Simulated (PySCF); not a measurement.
## Geometry relaxation, with input and output: CH₈O₂Si

The run: geometry relaxation of CH₈O₂Si. Method and program: PBE0-D3(BJ)/def2-SVPD geometry optimisation, gas phase (PySCF 2.14.0).

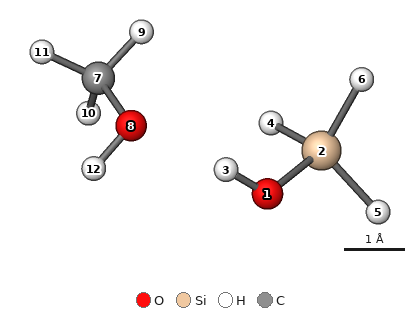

Figure 1. The input geometry (ball-and-stick view, seen at a tilt; atoms are numbered from 1 in the order of the input). Bond lengths as drawn: C–H 1.08 to 1.11 Å, C–O 1.41 Å, H–O 0.92 to 0.97 Å, H–Si 1.45 to 1.48 Å and O–Si 1.63 Å.

**Input**
```
{"job": {"xc": "PBE0", "basis": "def2-SVPD", "d3": "d3bj", "grid": 2, "kind": "geom", "shake": 0.01}, "charge": 0, "multiplicity": 1, "parts": [{"atoms": "0-5", "charge": 0, "multiplicity": 1}, {"atoms": "6-11", "charge": 0, "multiplicity": 1}]}
O     -0.191177    -1.350488    -0.143421
Si     0.044756     0.231178     0.172734
H      0.428191    -2.008646     0.025993
H      0.324548     0.438865     1.606695
H     -1.194364     0.856355    -0.262918
H      1.208189     0.750812    -0.559623
C      2.121802    -2.851624     1.905686
O      1.550122    -3.321516     0.702324
H      2.682916    -1.957438     1.660583
H      1.344217    -2.577593     2.647070
H      2.775356    -3.595181     2.352768
H      1.022514    -4.115951     0.904868
```

The first line tells a small driver script what to run in PySCF; the rest is the geometry in Å.

Run on 1 CPU thread, shared host.

Launch command:
```bash
OMP_NUM_THREADS=1 python <driver script> task.json out
```

**The program's output**
```
step   0  E = -482.32142013  max force = 0.044088
step   1  E = -482.32716634  max force = 0.003485
step   2  E = -482.32732400  max force = 0.001975
step   3  E = -482.32736456  max force = 0.000700
step   4  E = -482.32738235  max force = 0.000821
step   5  E = -482.32739518  max force = 0.000591
step   6  E = -482.32740289  max force = 0.000377
optimisation converged
```

**Trajectory as extended XYZ (Å, eV, eV/Å), 7 frames, from step=0 to step=6**
```
12
Properties=species:S:1:pos:R:3:forces:R:3 step=0 energy=-13124.63435
O    -0.1912   -1.3505   -0.1434   -2.2671   0.9959  -0.8414
Si    0.0448    0.2312    0.1727    0.3322   0.1527   0.1634
H     0.4282   -2.0086    0.0260    2.0697  -2.1395   0.6183
H     0.3246    0.4389    1.6067   -0.0349   0.1886   0.4394
H    -1.1944    0.8564   -0.2629   -0.4936   0.5098  -0.0892
H     1.2082    0.7508   -0.5596    0.3588   0.3035  -0.2974
C     2.1218   -2.8516    1.9057   -0.7705   0.0567   0.0994
O     1.5501   -3.3215    0.7023   -0.4183  -0.6788   0.2113
H     2.6829   -1.9574    1.6606    0.3290   0.3269  -0.0566
H     1.3442   -2.5776    2.6471    0.1229  -0.0086  -0.1325
H     2.7754   -3.5952    2.3528    0.4073  -0.2725   0.1643
H     1.0225   -4.1159    0.9049    0.3645   0.5653  -0.2790
12
Properties=species:S:1:pos:R:3:forces:R:3 step=1 energy=-13124.79071
O    -0.3479   -1.4461   -0.1128   -0.1628   0.1203  -0.0334
Si   -0.0945    0.1683    0.2080    0.0007   0.0248   0.0338
H     0.3481   -2.0884    0.0996    0.1569  -0.0645   0.0223
H     0.1480    0.4113    1.6685    0.0392  -0.0267  -0.0275
H    -1.3255    0.9086   -0.1903    0.0003  -0.0738  -0.0239
H     1.0710    0.7188   -0.5544    0.0090  -0.0261   0.0257
C     2.2089   -2.8016    1.8828    0.1065   0.0238  -0.0349
O     1.6640   -3.2456    0.6567    0.0289   0.1792  -0.0119
H     2.7253   -1.8540    1.6793   -0.0225  -0.0244   0.0228
H     1.4289   -2.6195    2.6373   -0.0484  -0.0035   0.0405
H     2.9451   -3.5156    2.2855   -0.0241   0.0207  -0.0304
H     1.3434   -4.1432    0.7453   -0.0835  -0.1499   0.0170
12
Properties=species:S:1:pos:R:3:forces:R:3 step=2 energy=-13124.79500
O    -0.3391   -1.4526   -0.1131   -0.1015   0.0532  -0.0269
Si   -0.0890    0.1604    0.2104   -0.0099   0.0002  -0.0050
H     0.3695   -2.0867    0.0927    0.0756  -0.0379   0.0214
H     0.1613    0.3997    1.6688    0.0220  -0.0074  -0.0009
H    -1.3264    0.8850   -0.1926    0.0001  -0.0220  -0.0053
H     1.0763    0.7098   -0.5513    0.0160   0.0003   0.0115
C     2.2049   -2.7940    1.8833   -0.0030   0.0119   0.0223
O     1.6466   -3.2250    0.6585    0.0290  -0.0297  -0.0073
H     2.7233   -1.8473    1.6869   -0.0122   0.0044   0.0025
H     1.4283   -2.6172    2.6451    0.0077  -0.0037   0.0109
H     2.9396   -3.5149    2.2734   -0.0032   0.0006  -0.0218
H     1.3197   -4.1244    0.7436   -0.0205   0.0300  -0.0013
12
Properties=species:S:1:pos:R:3:forces:R:3 step=3 energy=-13124.79610
O    -0.3431   -1.4553   -0.1163   -0.0147  -0.0330  -0.0123
Si   -0.0875    0.1557    0.2094    0.0001   0.0079  -0.0054
H     0.3718   -2.0861    0.0883    0.0024   0.0102   0.0059
H     0.1705    0.3899    1.6672    0.0054   0.0005   0.0040
H    -1.3265    0.8759   -0.1938    0.0007   0.0087   0.0029
H     1.0809    0.7034   -0.5492    0.0043   0.0020   0.0018
C     2.2048   -2.7903    1.8860   -0.0187  -0.0028   0.0132
O     1.6457   -3.2149    0.6591    0.0107  -0.0299  -0.0133
H     2.7225   -1.8427    1.6938   -0.0057   0.0104   0.0011
H     1.4301   -2.6178    2.6512    0.0107  -0.0088  -0.0044
H     2.9395   -3.5148    2.2678    0.0125  -0.0013  -0.0005
H     1.3063   -4.1102    0.7421   -0.0077   0.0360   0.0070
12
Properties=species:S:1:pos:R:3:forces:R:3 step=4 energy=-13124.79659
O    -0.3472   -1.4585   -0.1196    0.0184  -0.0422  -0.0038
Si   -0.0872    0.1518    0.2076    0.0089   0.0079   0.0016
H     0.3714   -2.0859    0.0863   -0.0225   0.0230  -0.0026
H     0.1762    0.3823    1.6653   -0.0051   0.0014   0.0025
H    -1.3250    0.8751   -0.1936    0.0022   0.0123   0.0049
H     1.0838    0.6977   -0.5488   -0.0034  -0.0003  -0.0054
C     2.2059   -2.7887    1.8877   -0.0147   0.0012   0.0033
O     1.6472   -3.2087    0.6588    0.0128  -0.0129  -0.0088
H     2.7203   -1.8385    1.6996   -0.0040   0.0067   0.0019
H     1.4313   -2.6219    2.6539    0.0055  -0.0079   0.0007
H     2.9428   -3.5132    2.2654    0.0110   0.0003  -0.0012
H     1.2955   -4.0987    0.7430   -0.0092   0.0105   0.0067
12
Properties=species:S:1:pos:R:3:forces:R:3 step=5 energy=-13124.79694
O    -0.3515   -1.4610   -0.1242    0.0304  -0.0243   0.0040
Si   -0.0864    0.1487    0.2055    0.0113   0.0058   0.0058
H     0.3695   -2.0850    0.0836   -0.0253   0.0156  -0.0070
H     0.1807    0.3750    1.6633   -0.0084   0.0001  -0.0004
H    -1.3215    0.8786   -0.1920    0.0013   0.0076   0.0035
H     1.0863    0.6919   -0.5504   -0.0060  -0.0018  -0.0076
C     2.2069   -2.7877    1.8894   -0.0052  -0.0023  -0.0052
O     1.6501   -3.2058    0.6589    0.0056   0.0049  -0.0015
H     2.7153   -1.8334    1.7053   -0.0055   0.0019   0.0000
H     1.4324   -2.6291    2.6571    0.0004  -0.0064   0.0034
H     2.9488   -3.5097    2.2629    0.0072   0.0037  -0.0008
H     1.2845   -4.0897    0.7464   -0.0059  -0.0049   0.0057
12
Properties=species:S:1:pos:R:3:forces:R:3 step=6 energy=-13124.79715
O    -0.3525   -1.4619   -0.1278    0.0194   0.0057   0.0046
Si   -0.0843    0.1476    0.2041    0.0045  -0.0015   0.0030
H     0.3688   -2.0847    0.0808   -0.0118   0.0006  -0.0037
H     0.1836    0.3708    1.6623   -0.0040  -0.0007  -0.0015
H    -1.3175    0.8826   -0.1900    0.0004   0.0011   0.0011
H     1.0882    0.6890   -0.5532   -0.0035  -0.0012  -0.0045
C     2.2066   -2.7876    1.8904    0.0013   0.0014  -0.0069
O     1.6501   -3.2059    0.6597    0.0017   0.0055   0.0045
H     2.7077   -1.8291    1.7078   -0.0055   0.0010   0.0008
H     1.4328   -2.6366    2.6602   -0.0013  -0.0046   0.0050
H     2.9548   -3.5052    2.2604    0.0027   0.0040  -0.0040
H     1.2767   -4.0861    0.7508   -0.0038  -0.0112   0.0014
```

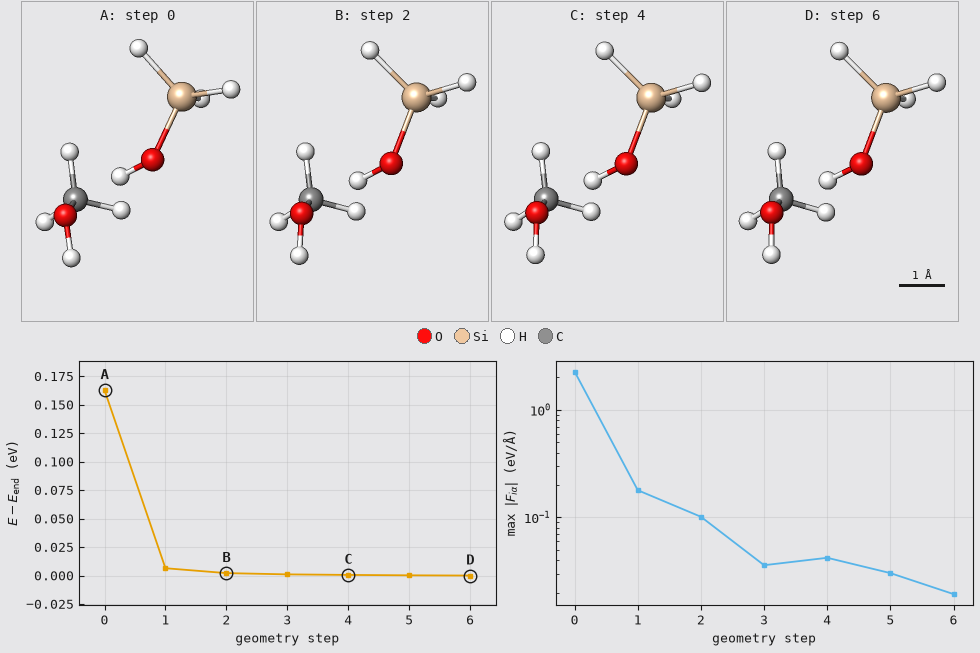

Figure 2. Frames of the relaxation (ball-and-stick view, seen at a tilt) above the curves, on which the letters mark them (steps are counted from 0).

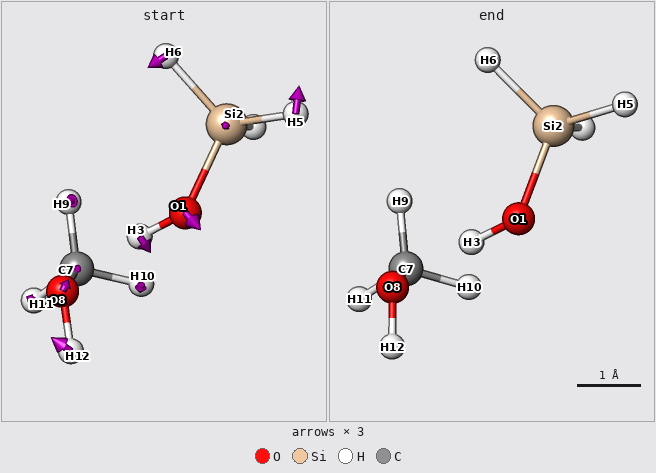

Figure 3. Before (left) and after (right) the relaxation, at one scale (ball-and-stick view, seen at a tilt). The pink arrows give the displacements, magnified 3 times. Over 6 geometry steps the energy falls by 0.163 eV. The largest force component goes from 2.3 to 0.019 eV/Å. The largest move after the best rigid fit is that of H5, 0.16 Å. Largest moves by element: H 0.16 Å, O 0.14 Å, Si 0.04 Å, C 0.03 Å. Among the contacts that change: O1–H3 0.920 → 0.975 Å, O1–Si2 1.630 → 1.665 Å, Si2–H5 1.455 → 1.489 Å, Si2–H6 1.470 → 1.497 Å. Among the angles that change: Si2–O1–H3 124.1° → 117.1°, H4–Si2–H5 113.1° → 109.4°, O1–Si2–H5 103.6° → 106.9°. (Atoms are counted from 1 in the order of the input.)

**Key numbers**

```tsv
quantity	value
outcome	converged
total energy	−482.327403 hartree
dipole moment	3.42 D
point group	C1
wall time	1.7 min
peak memory	0.72 GiB
```

Hardware: one thread of Arm Neoverse N1. The machine was shared with other jobs.
